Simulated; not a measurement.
**CH5NSSe: an energy map over bond length C2–Se4 and dihedral N1–C2–Se4–H9**

A grid of calculations on CH₅NSSe, SMILES NC(S)[SeH], to see where the energy is lowest and how it rises around there.

The runs use an electronic-structure code; RKS PBE0-D4/def2-TZVP.

**1. Where the work starts**

9 atoms, charge 0, spin multiplicity 1.

Atoms are counted from 1 here; the program's logs count them from 0.

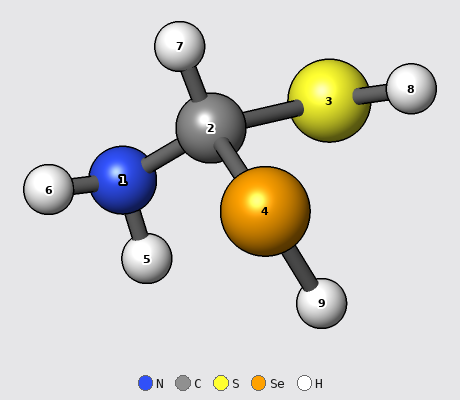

Start geometry, drawn with nitrogen blue, carbon grey, sulfur yellow, selenium orange, hydrogen white; atoms are numbered from 1 in the order of the file.

As a file:

```xyz
9

N     0.25974    1.02663   -0.93414
C     0.48177    0.09701    0.11480
S     0.70475   -1.54432   -0.67808
Se   -0.90292    0.03147    1.63547
H    -0.61198    0.83232   -1.44138
H     0.24106    1.99450   -0.59482
H     1.39420    0.37860    0.67831
H     0.45454   -2.27538    0.44226
H    -1.93266   -0.58713    0.76059
```

This geometry comes from a loose relaxation at PBE in a small basis, which is not shown.

**2. The minimum at this level**

Contents of input.yaml:

```yaml
crystal:
  periodic: [false, false, false]
  atoms:
    - { symbol: "N", position_ang: [0.259743, 1.026634, -0.934143] }
    - { symbol: C, position_ang: [0.481768, 0.097008, 0.114796] }
    - { symbol: S, position_ang: [0.704752, -1.544324, -0.678081] }
    - { symbol: Se, position_ang: [-0.902919, 0.031468, 1.635469] }
    - { symbol: H, position_ang: [-0.611979, 0.832322, -1.441376] }
    - { symbol: H, position_ang: [0.241056, 1.994503, -0.594824] }
    - { symbol: H, position_ang: [1.394198, 0.378597, 0.678306] }
    - { symbol: H, position_ang: [0.454542, -2.27538, 0.442264] }
    - { symbol: H, position_ang: [-1.932662, -0.587128, 0.76059] }
basis:
  gaussian: { orbitals: def2-TZVP }
hamiltonian:
  xc: pbe0
  dispersion: d4
output:
  forces: true
relax:
  f_tol: 0.003
  max_steps: 120
```

Run with:

```bash
$ dft run input.yaml --threads 1 --pin off --max-ram 2560MiB --backend cpu --events-out ev --progress --plain --runs-dir out
```

Standard output, shortened:

```text
Warning: RAYON_NUM_THREADS=1 ignored (pool sized by the plan → 1); use --threads N
[...]
Functional definition: PBE0
[...]
1238 factors; their error is unknown
[...]
mean field -78780.03790265 eV, -2895.1129938949 hartree, gradient 3.4e-5 eV, S^2 0.000000; 0 other end points of the search recorded, 0 dependent functions left out
[...]
reference -78780.03792874 eV, -2895.1129948537 hartree; 34, 34 occupied and 143, 143 virtual orbitals, 1238 factors
relax step   1: F+E_penalty+E_count = -78780.22744958 eV  Δ(F+E_penalty+E_count) = +0.000e0 eV  max|allowed force component| = 7.017e-1 eV/Å  Δτ_max = 0.0000 Å  (29 SCF iters, accepted)
[...]
relax step   7: F+E_penalty+E_count = -78780.27455198 eV  Δ(F+E_penalty+E_count) = -4.088e-5 eV  max|allowed force component| = 1.162e-2 eV/Å  Δτ_max = 0.0189 Å  (34 SCF iters, accepted)
[...]
relax step   8: F+E_penalty+E_count = -78780.27457500 eV  Δ(F+E_penalty+E_count) = -2.302e-5 eV  max|allowed force component| = 1.577e-3 eV/Å  Δτ_max = 0.0040 Å  (34 SCF iters, accepted)
1238 factors; their error is unknown
mean field -78780.08353485 eV, -2895.1146708471 hartree, gradient 9.9e-6 eV, S^2 0.000000; 1 other end points of the search recorded, 0 dependent functions left out
[...]
reference -78780.08356072 eV, -2895.1146717977 hartree; 34, 34 occupied and 143, 143 virtual orbitals, 1238 factors
Total energy: -78780.27460087 eV, -2895.1216923940 hartree
Atom 0 at     0.251910     1.016618    -0.923317 Å, force     0.000135     0.000439     0.000849 eV/Å
Atom 1 at     0.472106     0.087672     0.128128 Å, force     0.000398     0.000682    -0.000708 eV/Å
Atom 2 at     0.702686    -1.525906    -0.665181 Å, force    -0.001029    -0.000215     0.001577 eV/Å
Atom 3 at    -0.883254     0.034574     1.603176 Å, force    -0.000070    -0.000333    -0.000370 eV/Å
Atom 4 at    -0.604390     0.819464    -1.425307 Å, force     0.000248    -0.000549    -0.000485 eV/Å
Atom 5 at     0.224644     1.968054    -0.582194 Å, force    -0.000243     0.000212     0.000353 eV/Å
Atom 6 at     1.377968     0.366259     0.667983 Å, force    -0.000446     0.000590    -0.000496 eV/Å
Atom 7 at     0.475713    -2.266515     0.429369 Å, force    -0.000032    -0.001062    -0.000682 eV/Å
Atom 8 at    -1.928884    -0.546519     0.750344 Å, force     0.001038     0.000236    -0.000038 eV/Å
Dipole moment:    -0.132173     0.192785     0.023521 e Å
```

It took 52 s on 1 thread of INTEL XEON PLATINUM 8581C at 2.30GHz (Emerald Rapids), shared host; peak memory 0.47 GiB.

The steps of the relaxation:

```csv
step,energy from step 1 (eV),largest force component (eV/Å)
1,0.0000,0.7017
2,-0.0396,0.2398
3,-0.0445,0.1182
4,-0.0468,0.0984
5,-0.0469,0.0593
6,-0.0471,0.0170
7,-0.0471,0.0116
8,-0.0471,0.0016
```

Distances of close pairs at the start and the end, largest changes first:

```csv
bond,before (Å),after (Å),change (Å)
C2–Se4,2.058,2.004,-0.054
C2–S3,1.836,1.813,-0.024
S3–H8,1.361,1.341,-0.020
C2–H7,1.109,1.091,-0.018
Se4–H9,1.486,1.469,-0.017
N1–H5,1.027,1.012,-0.015
N1–H6,1.026,1.011,-0.015
N1–C2,1.419,1.420,+0.001
```

**3. Setting up the map**

- bond length C2–Se4: 9 values from 1.763 to 2.505 Å
- dihedral N1–C2–Se4–H9: 10 values from −180 to 144 °, periodic

Nothing else is relaxed (all other coordinates rigid). Energies count from the relaxed molecule at the same level. Points are written as (first, second).

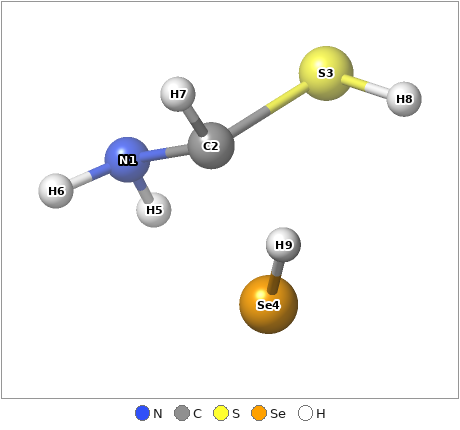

The geometry at (2.320 Å, −144°).

Below, 3 of the grid's runs; all are launched alike.

**4. Grid point (2.041 Å, 72°)**

Contents of input.yaml:

```yaml
crystal:
  periodic: [false, false, false]
  atoms:
    - { symbol: "N", position_ang: [0.25191, 1.016618, -0.923317] }
    - { symbol: C, position_ang: [0.472106, 0.087672, 0.128128] }
    - { symbol: S, position_ang: [0.702686, -1.525906, -0.665181] }
    - { symbol: Se, position_ang: [-0.908352, 0.033591, 1.63049] }
    - { symbol: H, position_ang: [-0.60439, 0.819464, -1.425307] }
    - { symbol: H, position_ang: [0.224644, 1.968054, -0.582194] }
    - { symbol: H, position_ang: [1.377968, 0.366259, 0.667983] }
    - { symbol: H, position_ang: [0.475713, -2.266515, 0.429369] }
    - { symbol: H, position_ang: [-1.933301, -0.605961, 0.794557] }
basis:
  gaussian: { orbitals: def2-TZVP }
hamiltonian:
  xc: pbe0
  dispersion: d4
output:
  forces: true
```

Run with:

```bash
$ dft run input.yaml --threads 1 --pin off --max-ram 2560MiB --backend cpu --events-out ev --progress --plain --runs-dir out
```

Standard output, shortened:

```text
Warning: RAYON_NUM_THREADS=1 ignored (pool sized by the plan → 1); use --threads N
[...]
Functional definition: PBE0
[...]
1238 factors; their error is unknown
[...]
mean field -78780.07593238 eV, -2895.1143914614 hartree, gradient 3.4e-5 eV, S^2 0.000000; 0 other end points of the search recorded, 0 dependent functions left out
[...]
reference -78780.07595832 eV, -2895.1143924147 hartree; 34, 34 occupied and 143, 143 virtual orbitals, 1238 factors
Total energy: -78780.26617348 eV, -2895.1213826929 hartree
Atom 0 at     0.251910     1.016618    -0.923317 Å, force    -0.041701    -0.061488     0.119857 eV/Å
Atom 1 at     0.472106     0.087672     0.128128 Å, force    -0.167871     0.017354     0.097752 eV/Å
Atom 2 at     0.702686    -1.525906    -0.665181 Å, force    -0.045899     0.039343     0.056619 eV/Å
Atom 3 at    -0.908352     0.033591     1.630490 Å, force     0.281247    -0.003949    -0.292131 eV/Å
Atom 4 at    -0.604390     0.819464    -1.425307 Å, force     0.004667    -0.000725    -0.008508 eV/Å
Atom 5 at     0.224644     1.968054    -0.582194 Å, force     0.006414     0.003142    -0.004571 eV/Å
Atom 6 at     1.377968     0.366259     0.667983 Å, force    -0.053316    -0.000503     0.040908 eV/Å
Atom 7 at     0.475713    -2.266515     0.429369 Å, force     0.004053    -0.003570     0.004371 eV/Å
Atom 8 at    -1.933301    -0.605961     0.794557 Å, force     0.012406     0.010396    -0.014298 eV/Å
Dipole moment:    -0.118606     0.190814     0.004511 e Å
```

It took 5.2 s on 1 thread of INTEL XEON PLATINUM 8581C at 2.30GHz (Emerald Rapids), shared host; peak memory 0.45 GiB.

That is 0.19 kcal/mol from the zero.

**5. Grid point (2.320 Å, −144°)**

Changes to input.yaml since step 4:

```diff
@@ -6,3 +6,3 @@
     - { symbol: S, position_ang: [0.702686, -1.525906, -0.665181] }
-    - { symbol: Se, position_ang: [-0.908352, 0.033591, 1.63049] }
+    - { symbol: Se, position_ang: [-1.097057, 0.026198, 1.835859] }
     - { symbol: H, position_ang: [-0.60439, 0.819464, -1.425307] }
@@ -11,3 +11,3 @@
     - { symbol: H, position_ang: [0.475713, -2.266515, 0.429369] }
-    - { symbol: H, position_ang: [-1.933301, -0.605961, 0.794557] }
+    - { symbol: H, position_ang: [-0.094194, -0.236729, 2.876756] }
 basis:
```

Run with:

```bash
$ dft run input.yaml --threads 1 --pin off --max-ram 2560MiB --backend cpu --events-out ev --progress --plain --runs-dir out
```

Standard output, shortened:

```text
Warning: RAYON_NUM_THREADS=1 ignored (pool sized by the plan → 1); use --threads N
[...]
Functional definition: PBE0
[...]
1238 factors; their error is unknown
[...]
mean field -78779.65764016 eV, -2895.0990195060 hartree, gradient 5.8e-5 eV, S^2 0.000000; 0 other end points of the search recorded, 0 dependent functions left out
[...]
reference -78779.65766714 eV, -2895.0990204974 hartree; 34, 34 occupied and 143, 143 virtual orbitals, 1238 factors
Total energy: -78779.83980761 eV, -2895.1057140364 hartree
Atom 0 at     0.251910     1.016618    -0.923317 Å, force    -0.449228    -0.473327     1.034986 eV/Å
Atom 1 at     0.472106     0.087672     0.128128 Å, force    -0.194117     0.073496    -0.053524 eV/Å
Atom 2 at     0.702686    -1.525906    -0.665181 Å, force    -0.295262     0.282968     0.342639 eV/Å
Atom 3 at    -1.097057     0.026198     1.835859 Å, force     1.126250     0.061176    -1.403805 eV/Å
Atom 4 at    -0.604390     0.819464    -1.425307 Å, force     0.040995    -0.031319    -0.124689 eV/Å
Atom 5 at     0.224644     1.968054    -0.582194 Å, force     0.083508     0.057471    -0.017531 eV/Å
Atom 6 at     1.377968     0.366259     0.667983 Å, force    -0.359203     0.008736     0.274442 eV/Å
Atom 7 at     0.475713    -2.266515     0.429369 Å, force    -0.012548    -0.003614     0.003903 eV/Å
Atom 8 at    -0.094194    -0.236729     2.876756 Å, force     0.059606     0.024413    -0.056420 eV/Å
Dipole moment:     0.133484     0.230538    -0.046750 e Å
```

Wall time 5.2 s (1 thread of INTEL XEON PLATINUM 8581C at 2.30GHz (Emerald Rapids), shared host); peak memory 0.45 GiB.

On the map this point reads 10.0 kcal/mol.

**6. Point (2.227 Å, −108°)**

Changes to input.yaml since step 5:

```diff
@@ -6,3 +6,3 @@
     - { symbol: S, position_ang: [0.702686, -1.525906, -0.665181] }
-    - { symbol: Se, position_ang: [-1.097057, 0.026198, 1.835859] }
+    - { symbol: Se, position_ang: [-1.034155, 0.028662, 1.767403] }
     - { symbol: H, position_ang: [-0.60439, 0.819464, -1.425307] }
@@ -11,3 +11,3 @@
     - { symbol: H, position_ang: [0.475713, -2.266515, 0.429369] }
-    - { symbol: H, position_ang: [-0.094194, -0.236729, 2.876756] }
+    - { symbol: H, position_ang: [-0.137528, 0.663188, 2.74299] }
 basis:
```

Run with:

```bash
$ dft run input.yaml --threads 1 --pin off --max-ram 2560MiB --backend cpu --events-out ev --progress --plain --runs-dir out
```

Standard output, shortened:

```text
Warning: RAYON_NUM_THREADS=1 ignored (pool sized by the plan → 1); use --threads N
[...]
Functional definition: PBE0
[...]
1238 factors; their error is unknown
[...]
mean field -78779.83790024 eV, -2895.1056439420 hartree, gradient 1.4e-5 eV, S^2 0.000000; 0 other end points of the search recorded, 0 dependent functions left out
[...]
reference -78779.83792671 eV, -2895.1056449147 hartree; 34, 34 occupied and 143, 143 virtual orbitals, 1238 factors
Total energy: -78780.02120033 eV, -2895.1123800957 hartree
Atom 0 at     0.251910     1.016618    -0.923317 Å, force    -0.273018    -0.367961     0.716085 eV/Å
Atom 1 at     0.472106     0.087672     0.128128 Å, force    -0.232263     0.204531     0.148177 eV/Å
Atom 2 at     0.702686    -1.525906    -0.665181 Å, force    -0.301866     0.224672     0.300518 eV/Å
Atom 3 at    -1.034155     0.028662     1.767403 Å, force     0.954164    -0.065898    -1.204431 eV/Å
Atom 4 at    -0.604390     0.819464    -1.425307 Å, force     0.022093    -0.008121    -0.071223 eV/Å
Atom 5 at     0.224644     1.968054    -0.582194 Å, force     0.043790     0.023118    -0.019678 eV/Å
Atom 6 at     1.377968     0.366259     0.667983 Å, force    -0.262613    -0.017660     0.168779 eV/Å
Atom 7 at     0.475713    -2.266515     0.429369 Å, force     0.007447    -0.008721     0.020703 eV/Å
Atom 8 at    -0.137528     0.663188     2.742990 Å, force     0.042265     0.016041    -0.058931 eV/Å
Dipole moment:     0.093865     0.289108     0.015478 e Å
```

It took 5.5 s on 1 thread of INTEL XEON PLATINUM 8581C at 2.30GHz (Emerald Rapids), shared host; peak memory 0.45 GiB.

On the map this point reads 5.8 kcal/mol.

**7. The map**

90 points were computed. Energies in kcal/mol, from the relaxed molecule at the same level:

```tsv
dihedral N1–C2–Se4–H9 (°) ↓, bond length C2–Se4 (Å) →	1.763	1.856	1.949	2.041	2.134	2.227	2.320	2.412	2.505
144	19.8	9.6	4.9	3.7	4.9	7.5	11.1	15.1	19.4
108	16.6	7.0	2.7	1.9	3.4	6.2	10.0	14.1	18.6
72	12.7	4.1	0.5	0.2	2.0	5.2	9.1	13.4	17.9
36	14.7	5.7	1.9	1.4	3.0	6.0	9.9	14.1	18.6
0	18.0	8.3	3.9	3.1	4.4	7.2	10.9	15.0	19.4
−36	16.5	7.2	3.1	2.4	3.9	6.9	10.7	14.8	19.3
−72	14.4	5.4	1.6	1.1	2.8	5.9	9.8	14.0	18.5
−108	15.5	6.1	2.0	1.4	2.9	5.8	9.6	13.8	18.3
−144	15.7	6.5	2.4	1.8	3.3	6.3	10.0	14.2	18.6
−180	16.4	7.2	3.1	2.5	4.0	6.9	10.6	14.8	19.2
```

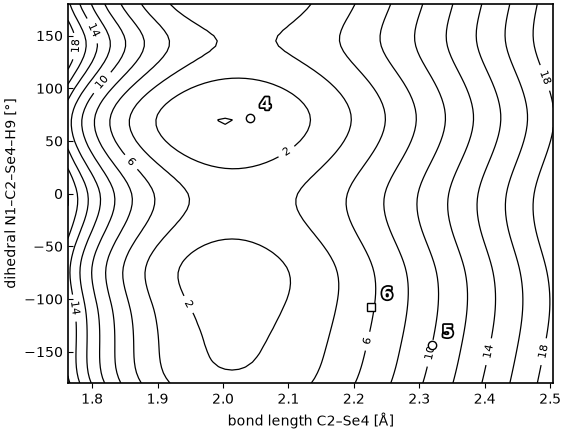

The map; numbers mark the steps of this session that print a point's run. Drawn: contour lines labelled in kcal/mol. Between grid points the surface is interpolated.

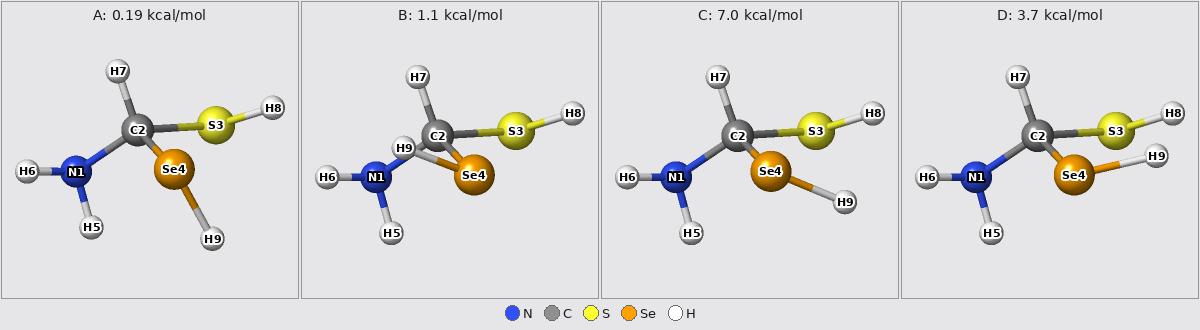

Structures on the grid, at one scale: A at (2.041 Å, 72°); B at (2.041 Å, −72°); C at (1.856 Å, 108°); D at (2.041 Å, 144°).

On the same grid, largest force on an atom (eV/Å):

```
dihedral N1–C2–Se4–H9 (°) ↓, bond length C2–Se4 (Å) →  1.763  1.856  1.949  2.041  2.134  2.227  2.320  2.412  2.505
                                                  144   5.86   2.94   1.04   0.38   1.05   1.53   1.80   1.93   2.01
                                                  108   5.66   2.78   0.92   0.37   1.10   1.56   1.82   1.95   2.03
                                                   72   5.37   2.57   0.75   0.41   1.14   1.59   1.84   1.96   2.03
                                                   36   5.53   2.72   0.89   0.35   1.07   1.53   1.79   1.91   1.99
                                                    0   5.89   2.98   1.07   0.27   0.97   1.45   1.73   1.87   1.96
                                                  −36   5.88   2.98   1.11   0.44   1.05   1.51   1.78   1.91   1.99
                                                  −72   5.70   2.84   1.01   0.48   1.11   1.56   1.82   1.95   2.03
                                                 −108   5.68   2.81   0.94   0.31   1.06   1.54   1.81   1.94   2.03
                                                 −144   5.65   2.79   0.93   0.39   1.06   1.53   1.80   1.93   2.02
                                                 −180   5.70   2.83   0.98   0.52   1.08   1.55   1.81   1.93   2.01
```

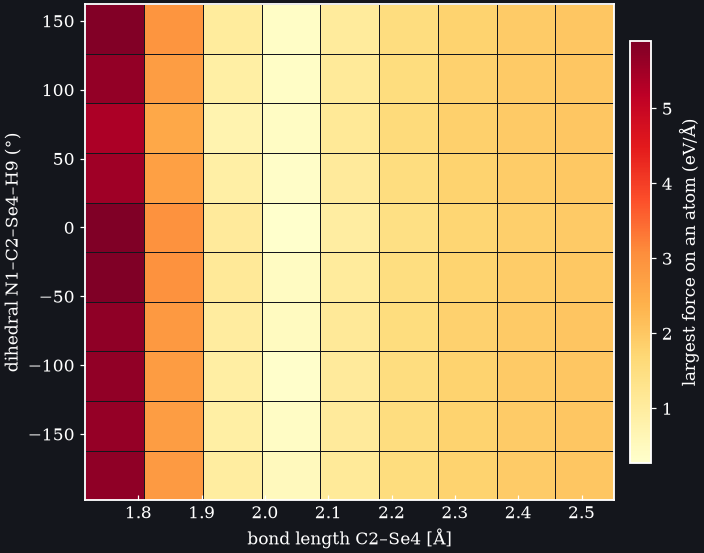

The largest force on an atom over the grid. The picture shows one coloured cell a grid point.

The dipole moment (D) at each point:

| dihedral N1–C2–Se4–H9 (°) ↓, bond length C2–Se4 (Å) → | 1.763 | 1.856 | 1.949 | 2.041 | 2.134 | 2.227 | 2.320 | 2.412 | 2.505 |
| --- | --- | --- | --- | --- | --- | --- | --- | --- | --- |
| 144 | 1.00 | 0.95 | 0.86 | 0.77 | 0.74 | 0.83 | 1.04 | 1.33 | 1.66 |
| 108 | 0.98 | 0.94 | 0.87 | 0.80 | 0.80 | 0.90 | 1.11 | 1.39 | 1.71 |
| 72 | 1.29 | 1.23 | 1.15 | 1.08 | 1.06 | 1.12 | 1.29 | 1.53 | 1.83 |
| 36 | 1.60 | 1.54 | 1.46 | 1.39 | 1.36 | 1.40 | 1.52 | 1.72 | 1.99 |
| 0 | 1.75 | 1.71 | 1.65 | 1.60 | 1.58 | 1.61 | 1.72 | 1.90 | 2.13 |
| −36 | 1.69 | 1.69 | 1.67 | 1.65 | 1.65 | 1.69 | 1.80 | 1.97 | 2.20 |
| −72 | 1.68 | 1.68 | 1.65 | 1.61 | 1.60 | 1.64 | 1.74 | 1.91 | 2.14 |
| −108 | 1.75 | 1.69 | 1.60 | 1.51 | 1.46 | 1.46 | 1.55 | 1.73 | 1.97 |
| −144 | 1.62 | 1.53 | 1.40 | 1.28 | 1.20 | 1.19 | 1.30 | 1.50 | 1.77 |
| −180 | 1.28 | 1.20 | 1.08 | 0.97 | 0.90 | 0.94 | 1.10 | 1.35 | 1.66 |

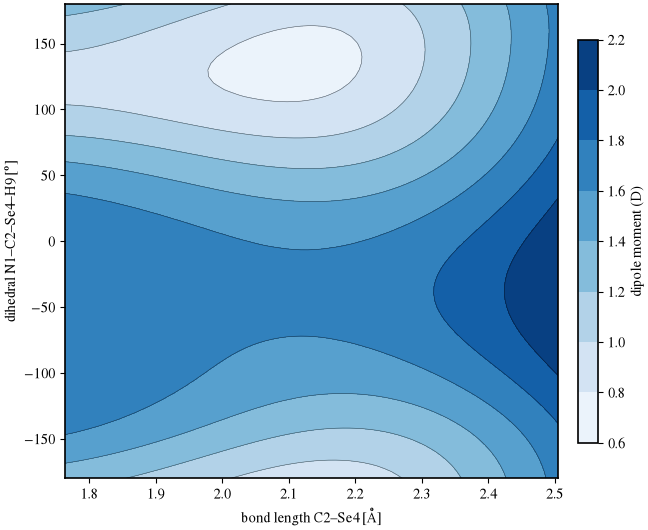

The dipole moment over the grid. The picture shows filled contours.

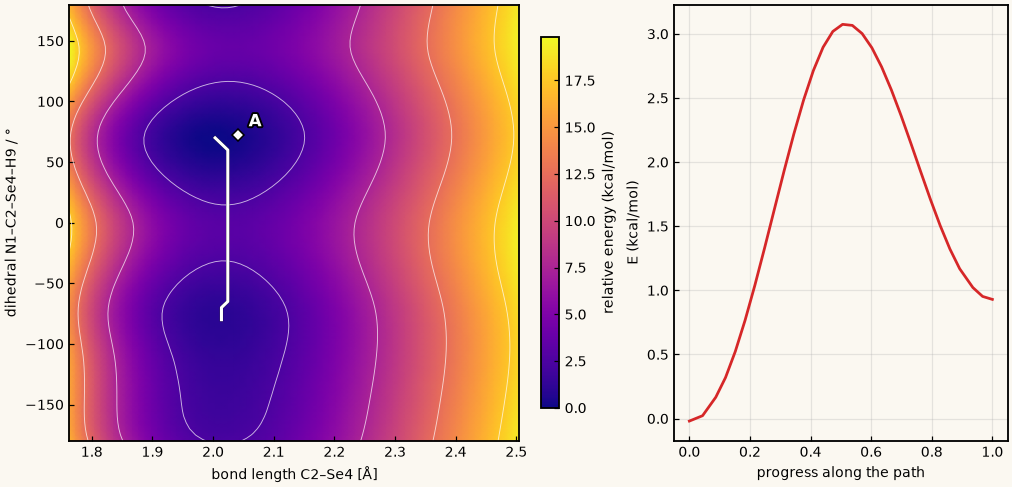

The easiest path on the interpolated surface, from A. The picture shows a smooth colour map, a line along the lowest path, the energy along the path at the right. Between grid points the surface is interpolated.

**8. Results**

| quantity | value |
| --- | --- |
| lowest point | (2.041 Å, 72°), 0.19 kcal/mol |
| highest computed point | (1.763 Å, 144°), 19.6 kcal/mol above the lowest |
| largest force on an atom (eV/Å) | 0.27 at (2.041 Å, 0°) to 5.89 at (1.763 Å, 0°); 0.41 at the lowest point |
| dipole moment (D) | 0.74 at (2.134 Å, 144°) to 2.20 at (2.505 Å, −36°); 1.08 at the lowest point |
| time for the whole task | 9.2 min on 1 thread, shared host |

What this shows: The lowest computed point is at (2.041 Å, 72°), 0.19 kcal/mol from the relaxed molecule at the same level. The grid is coarse, so the lowest point of the scanned range may lie between grid points; coordinates that were held can hide deeper minima. There is a further well near (2.041 Å, −72°) (0.9 kcal/mol above the lowest at that grid point). The highest computed point, (1.763 Å, 144°), lies 19.6 kcal/mol above the lowest. On the interpolated surface the easiest way out of the lowest well to the well at (2.041 Å, −72°) passes a barrier of about 3.1 kcal/mol. Round the minimum the two coordinates are nearly uncoupled.
